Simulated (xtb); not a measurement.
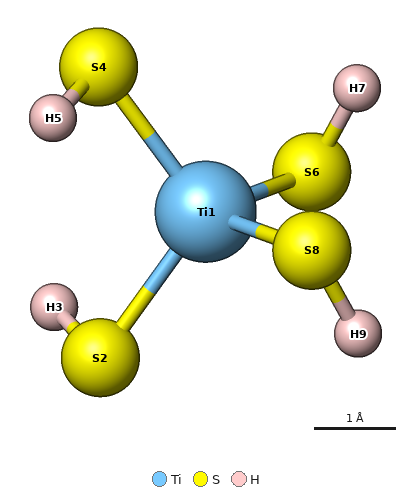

Figure 1. The structure as given in the input (ball-and-stick view, seen at a tilt; atoms are numbered from 1 in the order of the input). Sticks mark near contacts.

TiH4S4: molecular dynamics

System: TiH4S4 (Ti(SH)4), SMILES [SH][Ti]([SH])([SH])[SH].
Method: GFN2-xTB (xtb 6.7.1 later snapshot).

The geometry was optimised with GFN2-xTB.

The input (struc.xyz)
```
9
H4S4Ti
Ti    -0.000775     0.000293    -0.000393
S      0.001837    -0.103327     2.290207
H      0.646406     1.070309     2.393449
S      2.157848     0.074385    -0.770077
H      2.450086    -1.113578    -0.216055
S     -1.114831     1.887145    -0.675905
H     -0.903310     1.609573    -1.972724
S     -1.046814    -1.857133    -0.845108
H     -2.190446    -1.567656    -0.203393
```

File detailed.inp
```
$md
   temp=200
   time=0.2
   step=0.25
   dump=20
   hmass=1
   shake=0
   nvt=false
$end
```

Machine: 1 thread of Arm Neoverse V1, 24 GiB of memory available, shared host.

Launch command:
```bash
xtb struc.xyz --md --gfn 2 -I detailed.inp --chrg 0 | tee struc.out
```

Output
```
* xtb version 6.7.1
   ID    Z sym.   atoms
    1   22 Ti     1
    2   16 S      2, 4, 6, 8
    3    1 H      3, 5, 7, 9

           -------------------------------------------------
          |                Calculation Setup                |
           -------------------------------------------------

          program call               : xtb struc.xyz --md --gfn 2 -I detailed.inp --chrg 0
          coordinate file            : struc.xyz
          omp threads                :                     1

           -------------------------------------------------
          |                 G F N 2 - x T B                 |
           -------------------------------------------------

      * Hamiltonian:
        H0-scaling (s, p, d)           1.850000    2.230000    2.230000
        zeta-weighting                 0.500000
      * Dispersion:
        s8                             2.700000
        a1                             0.520000
        a2                             5.000000
        s9                             5.000000
      * Repulsion:
        kExp                           1.500000    1.000000
        rExp                           1.000000
      * Coulomb:
        alpha                          2.000000
        third order                    shell-resolved
        anisotropic                    true
        a3                             3.000000
        a5                             4.000000
        cn-shift                       1.200000
        cn-exp                         4.000000
        max-rad                        5.000000

          ...................................................
          :                      SETUP                      :
          :.................................................:
          :  # basis functions                  54          :
          :  # atomic orbitals                  49          :
          :  # shells                           19          :
          :  # electrons                        32          :
          :  max. iterations                   250          :
          :  Hamiltonian                  GFN2-xTB          :
          :  restarted?                      false          :
          :  GBSA solvation                  false          :
          :  PC potential                    false          :
          :  electronic temp.          300.0000000     K    :
          :  accuracy                    1.0000000          :
          :  -> integral cutoff          0.2500000E+02      :
          :  -> integral neglect         0.1000000E-07      :
          :  -> SCF convergence          0.1000000E-05 Eh   :
          :  -> wf. convergence          0.1000000E-03 e    :
          :  Broyden damping             0.4000000          :
          :  net charge                          0          :
          :  unpaired electrons                  0          :
          ...................................................

 iter      E             dE          RMSdq      gap      omega  full diag
   1    -16.5921152 -0.165921E+02  0.565E+00    1.03       0.0  T
   2    -16.6125789 -0.204637E-01  0.700E+00    2.87       1.0  T
   3    -16.7141407 -0.101562E+00  0.452E+00    2.19       1.0  T
   4    -16.5324776  0.181663E+00  0.824E+00    0.71       1.0  T
   5    -16.7515029 -0.219025E+00  0.541E-01    1.51       1.0  T
   6    -16.7525008 -0.997881E-03  0.263E-01    1.63       1.0  T
   7    -16.7527416 -0.240799E-03  0.604E-02    1.60       1.0  T
   8    -16.7527432 -0.165443E-05  0.309E-02    1.59       1.1  T
   9    -16.7527461 -0.289176E-05  0.708E-03    1.59       4.7  T
  10    -16.7527460  0.928577E-07  0.744E-03    1.59       4.5  T
  11    -16.7527462 -0.202116E-06  0.168E-03    1.59      19.8  T
  12    -16.7527462 -0.167147E-08  0.132E-03    1.59      25.2  T
  13    -16.7527462 -0.462876E-08  0.614E-04    1.59      54.3  T
  14    -16.7527462 -0.132435E-08  0.202E-04    1.59     164.7  T

   *** convergence criteria satisfied after 14 iterations ***

         #    Occupation            Energy/Eh            Energy/eV
      -------------------------------------------------------------
         1        2.0000           -0.7658822             -20.8407
       ...           ...                  ...                  ...
        10        2.0000           -0.4291635             -11.6781
        11        2.0000           -0.4218958             -11.4804
        12        2.0000           -0.4218736             -11.4798
        13        2.0000           -0.4185001             -11.3880
        14        2.0000           -0.4148849             -11.2896
        15        2.0000           -0.4145735             -11.2811
        16        2.0000           -0.4145114             -11.2794 (HOMO)
        17                         -0.3559672              -9.6864 (LUMO)
        18                         -0.3509122              -9.5488
        19                         -0.3322385              -9.0407
        20                         -0.3322266              -9.0403
        21                         -0.3279548              -8.9241
       ...                                ...                  ...
        49                          1.2579540              34.2307
      -------------------------------------------------------------
                  HL-Gap            0.0585441 Eh            1.5931 eV
             Fermi-level           -0.3848146 Eh          -10.4713 eV

 SCC (total)                   0 d,  0 h,  0 min,  0.011 sec
 SCC setup                      ...        0 min,  0.000 sec (  0.812%)
 Dispersion                     ...        0 min,  0.000 sec (  0.238%)
 classical contributions        ...        0 min,  0.000 sec (  0.062%)
 integral evaluation            ...        0 min,  0.002 sec ( 13.813%)
 iterations                     ...        0 min,  0.007 sec ( 59.904%)
 molecular gradient             ...        0 min,  0.003 sec ( 24.292%)
 printout                       ...        0 min,  0.000 sec (  0.756%)

         :::::::::::::::::::::::::::::::::::::::::::::::::::::
         ::                     SUMMARY                     ::
         :::::::::::::::::::::::::::::::::::::::::::::::::::::
         :: total energy             -16.682653911420 Eh    ::
         :: gradient norm              0.000030568704 Eh/a0 ::
         :: HOMO-LUMO gap              1.593067221698 eV    ::
         ::.................................................::
         :: SCC energy               -16.752714781412 Eh    ::
         :: -> isotropic ES            0.040096783692 Eh    ::
         :: -> anisotropic ES          0.001575468266 Eh    ::
         :: -> anisotropic XC          0.003684453672 Eh    ::
         :: -> dispersion             -0.009036499000 Eh    ::
         :: repulsion energy           0.070060869993 Eh    ::
         :: add. restraining           0.000000000000 Eh    ::
         :: total charge               0.000000000000 e     ::
         :::::::::::::::::::::::::::::::::::::::::::::::::::::

           -------------------------------------------------
          |                Property Printout                |
           -------------------------------------------------

    * Orbital Energies and Occupations

         #    Occupation            Energy/Eh            Energy/eV
      -------------------------------------------------------------
         1        2.0000           -0.7658822             -20.8407
       ...           ...                  ...                  ...
         4        2.0000           -0.7603492             -20.6902
         5        2.0000           -0.5290433             -14.3960
         6        2.0000           -0.5270383             -14.3414
         7        2.0000           -0.5269942             -14.3402
         8        2.0000           -0.5207475             -14.1703
         9        2.0000           -0.5133835             -13.9699
        10        2.0000           -0.4291635             -11.6781
        11        2.0000           -0.4218958             -11.4804
        12        2.0000           -0.4218736             -11.4798
        13        2.0000           -0.4185001             -11.3880
        14        2.0000           -0.4148849             -11.2896
        15        2.0000           -0.4145735             -11.2811
        16        2.0000           -0.4145114             -11.2794 (HOMO)
        17                         -0.3559672              -9.6864 (LUMO)
        18                         -0.3509122              -9.5488
        19                         -0.3322385              -9.0407
        20                         -0.3322266              -9.0403
        21                         -0.3279548              -8.9241
        22                         -0.1894384              -5.1549
        23                         -0.1862060              -5.0669
        24                         -0.1861559              -5.0656
        25                         -0.1827706              -4.9734
        26                         -0.0723514              -1.9688
        27                         -0.0441845              -1.2023
       ...                                ...                  ...
        49                          1.2579540              34.2307
      -------------------------------------------------------------
                  HL-Gap            0.0585441 Eh            1.5931 eV
             Fermi-level           -0.3848146 Eh          -10.4713 eV

     #   Z          covCN         q      C6AA      α(0)
     1  22          3.321     0.672   107.141    25.273
     2  16          1.752    -0.355   156.575    21.062
     3   1          0.922     0.187     1.166     1.689
     4  16          1.752    -0.355   156.575    21.062
     5   1          0.922     0.187     1.166     1.689
     6  16          1.752    -0.355   156.577    21.062
     7   1          0.922     0.187     1.167     1.689
     8  16          1.752    -0.355   156.578    21.062
     9   1          0.922     0.187     1.167     1.689

 Mol. C6AA /au·bohr⁶  :       4100.673211
 Mol. C8AA /au·bohr⁸  :     222203.151021
 Mol. α(0) /au        :        116.277197

Wiberg/Mayer (AO) data.
largest (>0.10) Wiberg bond orders for each atom

 ---------------------------------------------------------------------------
     #   Z sym  total        # sym  WBO       # sym  WBO       # sym  WBO
 ---------------------------------------------------------------------------
     1  22      4.980 --     4      1.200     2      1.200     6      1.199
                             8      1.199
     2  16      2.263 --     1      1.200     3      0.915
     3   1      0.965 --     2      0.915
     4  16      2.263 --     1      1.200     5      0.915
     5   1      0.965 --     4      0.915
     6  16      2.263 --     1      1.199     7      0.915
     7   1      0.965 --     6      0.915
     8  16      2.263 --     1      1.199     9      0.915
     9   1      0.965 --     8      0.915
 ---------------------------------------------------------------------------

Topologies differ in total number of bonds
Writing topology from bond orders to xtbtopo.mol

molecular dipole:
                 x           y           z       tot (Debye)
 q only:        0.002      -0.001       0.001
   full:        0.001      -0.001       0.000       0.004
molecular quadrupole (traceless):
                xx          xy          yy          xz          yz          zz
 q only:        2.344      -0.058      -2.329       3.289      -0.054      -0.015
  q+dip:        2.848      -0.071      -2.830       3.996      -0.065      -0.018
   full:        2.446      -0.057      -2.433       3.428      -0.058      -0.013

           -------------------------------------------------
          | TOTAL ENERGY              -16.682653911420 Eh   |
          | GRADIENT NORM               0.000030568704 Eh/α |
          | HOMO-LUMO GAP               1.593067221698 eV   |
           -------------------------------------------------
           -------------------------------------------------
          |               Molecular Dynamics                |
           -------------------------------------------------
 trajectories on xtb.trj or xtb.trj.<n>

 MD time /ps        :    0.20
 dt /fs             :    0.25
 SCC accuracy       :    2.00
 temperature /K     :  200.00
 max steps          :   800
 block length (av.) :  5000
 dumpstep(trj) /fs  :   20.00    80
 dumpstep(coords)/fs: 1000.00  4000
 H atoms mass (amu) :     1
 # deg. of freedom  :    27
 SHAKE off
         time (ps)    <Epot>      Ekin   <T>   T     Etot       error
      0    0.00      0.00000   0.0399    0.    0.   -16.64275    0.0000
    200    0.05    -16.58508   0.0111  466.  259.   -16.64836    0.0004
    400    0.10    -16.62437   0.0174  419.  407.   -16.64797    0.0000
    600    0.15    -16.63805   0.0186  416.  435.   -16.64776   -0.0002
 average properties
 Epot               :  -16.645390891268523
 Epot (accurate SCC):  -16.666108909590221
 Ekin               :   1.8188683038876330E-002
 Etot               :  -16.627202208229647
 T                  :   425.44720380622294
 normal exit of md()

------------------------------------------------------------------------
------------------------------------------------------------------------
 total:
 *  cpu-time:     0 d,  0 h,  0 min,  6.611 sec
 * ratio c/w:     1.000 speedup
 SCF:
 *  cpu-time:     0 d,  0 h,  0 min,  0.012 sec
 * ratio c/w:     1.000 speedup
 MD:
 *  cpu-time:     0 d,  0 h,  0 min,  6.591 sec
 * ratio c/w:     1.000 speedup
```

Trajectory as extended XYZ (Å, eV, eV/Å), 10 frames, from step=0 to step=9
```
9
Properties=species:S:1:pos:R:3 step=0 time_fs=0.0 energy=-453.95814
Ti   -0.0008    0.0003   -0.0004
S     0.0018   -0.1033    2.2902
H     0.6464    1.0703    2.3935
S     2.1578    0.0744   -0.7701
H     2.4501   -1.1136   -0.2160
S    -1.1148    1.8872   -0.6759
H    -0.9033    1.6096   -1.9727
S    -1.0468   -1.8571   -0.8451
H    -2.1904   -1.5677   -0.2034
9
Properties=species:S:1:pos:R:3 step=1 time_fs=20.0 energy=-453.30606
Ti    0.0604   -0.0149    0.0268
S     0.0074   -0.0614    2.2401
H     0.9893    0.9710    1.8047
S     2.1309    0.0580   -0.7340
H     2.1275   -0.6695    0.3690
S    -1.1386    1.8675   -0.6488
H    -1.7149    1.0696   -1.7288
S    -1.0749   -1.8460   -0.8916
H    -2.0529   -1.0371   -0.6591
9
Properties=species:S:1:pos:R:3 step=2 time_fs=40.0 energy=-453.62644
Ti    0.0273   -0.0386   -0.0131
S     0.0312   -0.0070    2.2598
H     1.0220    0.9304    2.3406
S     2.1824    0.0322   -0.7083
H     2.8494   -0.4170    0.4206
S    -1.1562    1.8093   -0.6329
H    -2.1940    1.2544   -1.1388
S    -1.0814   -1.7878   -0.9147
H    -2.3852   -1.2170   -1.1541
9
Properties=species:S:1:pos:R:3 step=3 time_fs=60.0 energy=-453.47893
Ti   -0.0180   -0.0478   -0.0483
S     0.0558    0.0324    2.3163
H     0.8471    0.9910    2.7039
S     2.2756    0.0111   -0.6989
H     3.1246   -0.1929    0.2740
S    -1.1753    1.7904   -0.6291
H    -2.4548    1.2790   -0.5327
S    -1.1104   -1.7769   -0.9520
H    -2.2873   -1.4166   -1.3260
9
Properties=species:S:1:pos:R:3 step=4 time_fs=80.0 energy=-453.50313
Ti    0.0193   -0.0352   -0.0224
S     0.0575    0.0321    2.3435
H     0.7378    1.3212    2.1006
S     2.3106    0.0017   -0.7091
H     2.5077   -0.1022    0.6307
S    -1.2170    1.8303   -0.6511
H    -2.1688    1.2169    0.2762
S    -1.1525   -1.8522   -1.0047
H    -2.1293   -0.9341   -1.2808
9
Properties=species:S:1:pos:R:3 step=5 time_fs=100.0 energy=-453.48798
Ti    0.0810   -0.0449   -0.0060
S     0.0620    0.0391    2.3087
H     0.3141    1.3102    1.9362
S     2.2588   -0.0032   -0.6878
H     2.4526   -0.1162    0.7058
S    -1.2534    1.8450   -0.6479
H    -1.6941    1.8855    0.5582
S    -1.1629   -1.8776   -1.0189
H    -2.0551   -0.8397   -1.4714
9
Properties=species:S:1:pos:R:3 step=6 time_fs=120.0 energy=-453.42618
Ti    0.0627   -0.0742   -0.0287
S     0.0624    0.0478    2.2493
H     0.0781    1.3083    2.5524
S     2.2085   -0.0040   -0.6553
H     3.0235   -0.1871    0.3200
S    -1.2409    1.8094   -0.6203
H    -1.4166    2.6521    0.4619
S    -1.1194   -1.8147   -0.9837
H    -1.9896   -1.2555   -1.6762
9
Properties=species:S:1:pos:R:3 step=7 time_fs=140.0 energy=-453.48424
Ti   -0.0236   -0.0571   -0.0404
S     0.0602    0.0207    2.2316
H    -0.1104    1.4180    2.5331
S     2.2229    0.0064   -0.6826
H     2.8460   -0.3546    0.5004
S    -1.2047    1.7576   -0.6068
H    -0.6573    2.6569    0.3061
S    -1.0531   -1.7788   -0.9327
H    -1.9307   -0.9771   -1.7459
9
Properties=species:S:1:pos:R:3 step=8 time_fs=160.0 energy=-453.44525
Ti   -0.0342   -0.0077   -0.0205
S     0.0565   -0.0241    2.2620
H    -0.2990    1.1776    2.0975
S     2.2134    0.0232   -0.7124
H     2.1584   -0.4755    0.5519
S    -1.1904    1.7874   -0.6189
H    -0.0262    2.2460   -0.3232
S    -1.0385   -1.8350   -0.9238
H    -1.6797   -0.8221   -1.5964
9
Properties=species:S:1:pos:R:3 step=9 time_fs=180.0 energy=-453.76355
Ti    0.0147   -0.0079   -0.0022
S     0.0463   -0.0754    2.3036
H    -0.6000    1.1477    2.4230
S     2.1413    0.0423   -0.7147
H     2.5525   -0.6951    0.2799
S    -1.1844    1.9016   -0.6526
H    -0.1085    2.3090   -1.4255
S    -1.0333   -1.8966   -0.9187
H    -1.7550   -1.2857   -1.7654
```

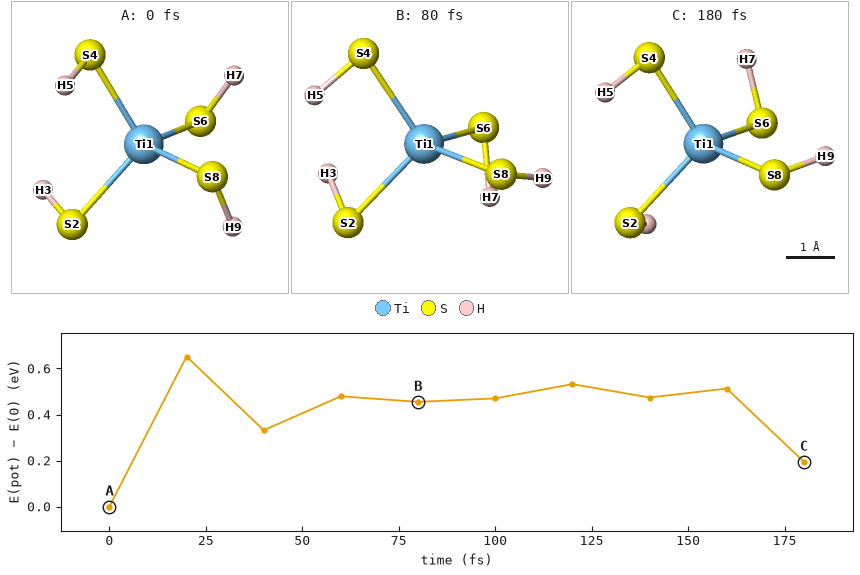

Figure 2. Frames of the molecular dynamics (ball-and-stick, seen at a tilt) above the curves, on which the letters mark them. The trajectory kept here has 10 frames over 180 fs. The potential energy ends 0.195 eV above its first value. After an unweighted best fit of the last frame on the first, the root-mean-square displacement is 0.57 Å.

Results in brief

| quantity | value |
| --- | --- |
| outcome | finished |
| trajectory | 10 frames kept, 180 fs |
| electrons treated | 32 |
| potential energy (first step) | −16.682654 hartree |
| dispersion energy (first step) | −0.009036 hartree |
| basis functions (first step) | 54 |
| wall time | 6.7 s |
| peak memory | 0.073 GiB |

Remarks

Settings chosen away from the usual ones: method = gfn2-xtb; task = md; geo = {"prev": "A"}; x = {"md_temperature": 200, "md_time": 0.2, "time_step": 0.25, "md_dump": 20, "hydrogen_mass": 1, "shake": 0, "nvt": "false"}. So short a trajectory is not equilibrated.
